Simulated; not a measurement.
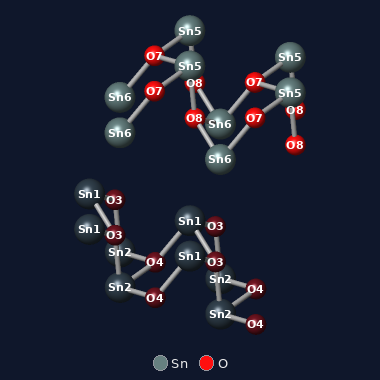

The system is a bilayer of two SnO sheets of the puckered type, the upper one turned by 180 degrees about the normal (8 atoms in the cell); the picture shows the structure at the first grid point; the lower layer is drawn fainter. The upper layer of a bilayer is slid over the lower one; relaxed at each slide: the heights of all atoms; the origin of the map has Sn6 above Sn1. Places are given modulo a cell vector. The map is drawn in real space over the plane of the slide. The scan uses a 4 × 4 grid; 12 points were computed and 4 follow by symmetry. Energies: mJ/m², counted from the lowest grid point. The relaxed layer distance jumps between some neighbouring points. Computed with DFT PBE+D3(BJ), scalar-relativistic, plane waves, PAW. Settings: cutoff 420 eV, k-mesh 7×8×1, gaussian smearing 0.05 eV, no spin polarisation.

Its coordinates:

```
CELL_PARAMETERS angstrom
3.93972 0.00000 0.00000
0.00000 3.37629 0.00000
0.00000 0.00000 22.82681
ATOMIC_POSITIONS crystal
Sn 0.12894 0.25001 0.31375
Sn 0.62895 0.74999 0.19714
O 0.43105 0.74999 0.28484
O 0.93106 0.25001 0.22608
Sn 0.62895 0.74999 0.61092
Sn 0.12894 0.25001 0.49430
O 0.32685 0.25001 0.58197
O 0.82683 0.74999 0.52321
```

Range: slide of the upper layer along the first cell vector from 0.00 to 0.75; slide of the upper layer along the second cell vector from 0.00 to 0.75.

Question: Predict the map.

Answer: The lowest grid point is at (2/4, 2/4) of the cell vectors. The highest grid point, (3/4, 0/4) of the cell vectors, lies 175 mJ/m² above the lowest. Facing atoms of the upper layer at the lowest point: Sn above Sn of a deeper plane; at the highest: Sn above no special site. The relaxed distance between the facing planes is 3.08 Å at the lowest and 4.13 Å at the highest point.

| second ↓, first → | 0/4 | 1/4 | 2/4 | 3/4 |
| --- | --- | --- | --- | --- |
| 3/4 | 144 | 66 | 53 | 148 |
| 2/4 | 97 | 34 | 0 | 88 |
| 1/4 | 144 | 66 | 53 | 148 |
| 0/4 | 169 | 93 | 95 | 175 |

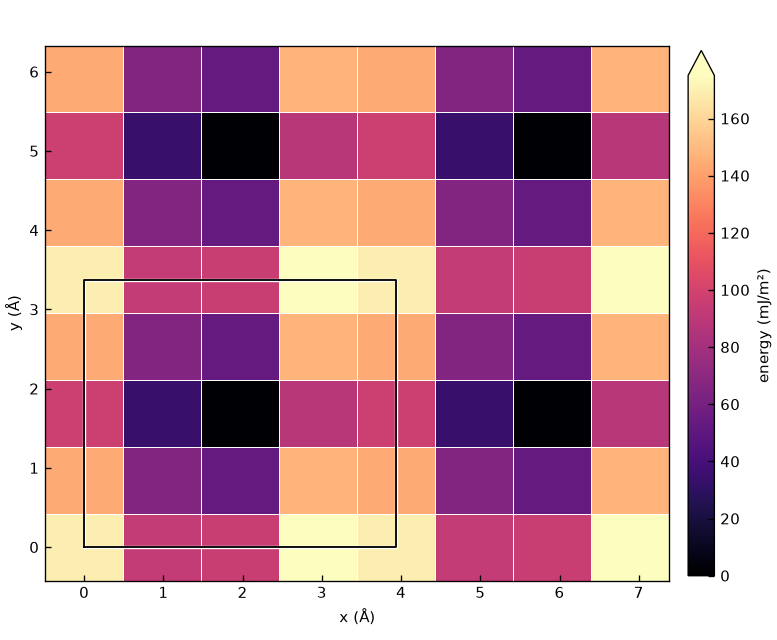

In the figure: one coloured cell a grid point, the outline of one cell of the 2 × 2 shown, one colour for all values above the top of the scale.

Each point was launched as `dft run input.yaml --threads 2 --pin off --max-ram 6144MiB --backend cpu --events-out ev --progress --plain --runs-dir out`. Time for the 12 points that were run: 41 min on 2 threads of Arm Neoverse N1, with other jobs on the host.

PAW datasets: the set soft_1.
